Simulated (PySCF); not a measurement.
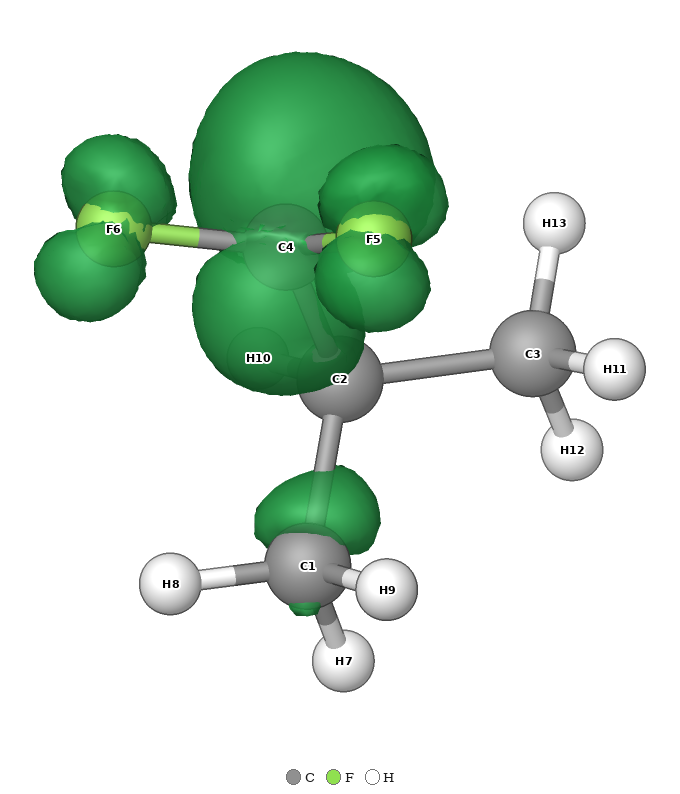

*C$_{4}$H$_{7}$F$_{2}$ (SMILES CC(C)[C](F)F) (doublet). Isosurfaces of the spin density (α minus β) at +0.03 (green) and −0.03 e/Å³ (red), seen at a tilt.*

Geometry: GFN2-xTB.

Level of theory: UKS B3LYP, pcH-1 on C F H, non-relativistic, mean-field spin-orbit, GIAO (PySCF 2.14.0, density-fitted response routines).

```xyz
13

C    -1.0144   -0.8343    0.3200
C     0.0110    0.0134   -0.4601
C     1.4306   -0.2579    0.0365
C    -0.3063    1.4611   -0.3309
F    -0.2101    2.0345    0.8788
F    -1.4086    1.9233   -0.9444
H    -0.7908   -1.8895    0.1840
H    -2.0222   -0.6401   -0.0395
H    -0.9666   -0.5982    1.3804
H    -0.0655   -0.2326   -1.5244
H     1.5223    0.0210    1.0836
H     1.6624   -1.3147   -0.0630
H     2.1539    0.3145   -0.5386
```

Describe the spin distribution.

Answer. The unpaired spin (1 electron) lies mostly on C4 (about 0.7), F6 (about 0.1) and F5 (about 0.1), in electrons by Hirshfeld's partition. Only one sign reaches the isovalue.

The PySCF run behind this (13 atoms in its input) took 36 s of wall time on one thread of Arm Neoverse V1, with a peak memory of 0.86 GiB. The host was shared with other jobs, which can slow a run.
